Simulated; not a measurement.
# Neighbours in SiTe₂, shell by shell

SiTe₂, cubic, space group Fm3̄m (No. 225), a = 6.829 Å. Cell and atoms were relaxed with PBEsol.

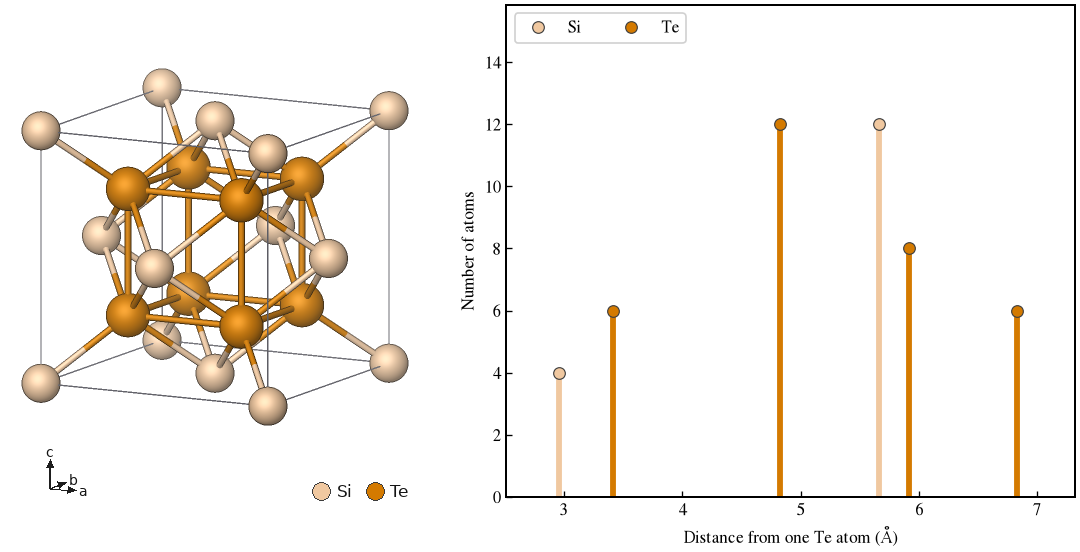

Counting outward from one Te, the atoms come in shells: 4 Si at 2.96 Å, 6 Te at 3.41 Å, 12 Te at 4.83 Å and 12 Si at 5.66 Å. These are the distances at which a pair distribution function of the crystal peaks. The nearest other Te atoms lie 3.41 Å away, 1.15 times as far as the first shell.

| distance (Å) | element | atoms |
| --- | --- | --- |
| 2.957 | Si | 4 |
| 3.415 | Te | 6 |
| 4.829 | Te | 12 |
| 5.663 | Si | 12 |
| 5.914 | Te | 8 |
| 6.829 | Te | 6 |

The structure was constructed for the calculation and doesn't come from an experiment.

Measured cost: 11 s on 2 threads of Arm Neoverse V1, shared host (cell relaxation, PBEsol, SiTe2, 3 atoms, k-mesh 10×10×10, cutoff 420 eV).
